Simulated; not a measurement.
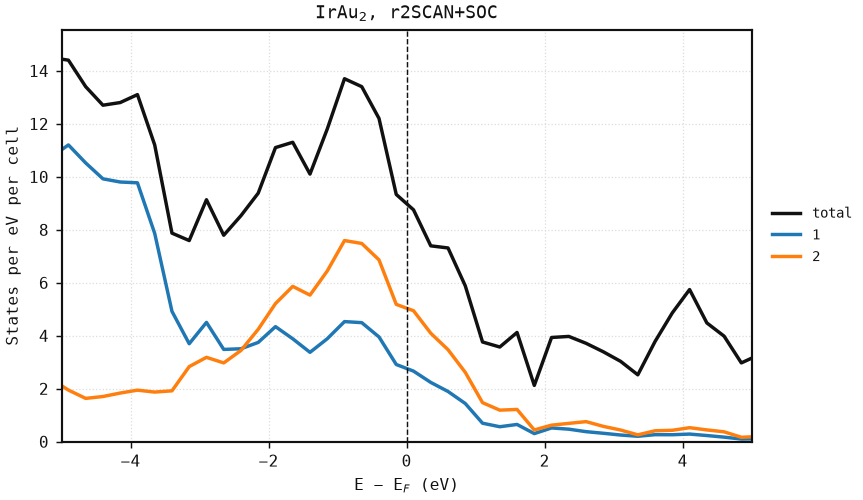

Density of states. Energies are counted from the Fermi level. The partial curves are projected on Löwdin-orthogonalised atomic shells; they sum to less than the total at higher energies, where shells without a projector contribute.

Structure: IrAu2, space group P2_1/c, 12 atoms in the cell, a structure borrowed from another compound.

Computed with an electronic-structure code: DFT with r2SCAN, PAW plane waves, spin-orbit coupling, 4×3×4 k mesh, 500 eV cutoff, Gaussian smearing of 0.28 eV.

> Assign each number in the legend. The candidates: Au 5d, Ir 5d.

1 is Au 5d; 2 is Ir 5d.

> What is the density of states at the Fermi level?

It is a metal. The density of states at the Fermi level is about 9 per eV and cell (mean within 0.25 eV), or 0.75 per atom.

The structure was built from a prototype or by substitution, so it need not be a known phase. The atoms aren't at rest in this cell (largest force 2.9 eV/Å), so the relaxed material can differ. The cell is at 73 GPa in this functional.

Timing: the run behind this (12 atoms in its input) needed 5.3 min of wall time on 4 threads (processor not recorded). The program was a development build.
